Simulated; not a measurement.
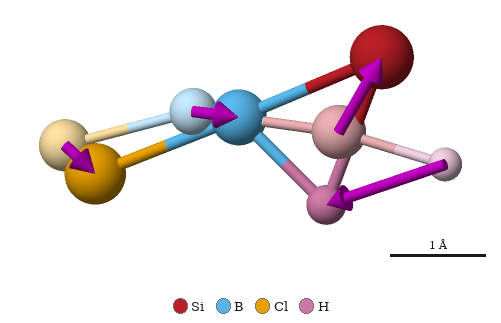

This is a relaxation of BSiHCl (charge −1). The starting structure is drawn faded, the final one solid; purple arrows show the displacements, at their true length. The two geometries are superimposed by the best rigid fit.

Style: ball-and-stick. Shown at a tilt.

Theory: RKS PBE0-D4/def2-TZVPD.

Input file:
```yaml
crystal:
  periodic: [false, false, false]
  atoms:
    - {symbol: Si, position_ang: [-0.181580, 0.827730, -0.322540]}
    - {symbol: B, position_ang: [0.061930, -0.570490, 0.573300]}
    - {symbol: Cl, position_ang: [0.425790, -2.029750, 0.885940]}
    - {symbol: H, position_ang: [-0.306140, 1.772520, -1.136710]}
basis:
  gaussian: {orbitals: def2-TZVPD}
total_charge: -1
hamiltonian: {xc: pbe0, dispersion: d4}
relax: {f_tol: 0.005, max_steps: 200}
```

Command:
```bash
dft run in.yaml --threads 2 --pin off --events-out ev --progress --plain --max-ram 4352MiB
```

Atoms of which element are displaced furthest, and by how much?

Answer. Hydrogen: up to 1.45 Å, against 0.96 Å for silicon.

What did the optimiser do to the structure, and how much energy did it gain?

Answer. The atom that moves furthest after the best rigid fit is H4 (1.45 Å). By element the largest moves are H 1.45 Å, Si 0.96 Å, B 0.52 Å, Cl 0.45 Å. Near-neighbour distances that change, for instance: B2–H4 2.924 → 1.333 Å, Si1–H4 1.253 → 1.723 Å, B2–Cl3 1.536 → 1.785 Å, Si1–B2 1.678 → 1.796 Å. Bond angles that change, for instance: B2–Si1–H4 171.5° → 44.5°, Si1–B2–Cl3 159.1° → 178.8°. After 19 geometry steps the energy has fallen by 2.958 eV. The largest force component goes from 7.8 to 0.0014 eV/Å. The run took 50 s on 2 threads of Arm Neoverse V1, on a shared host.
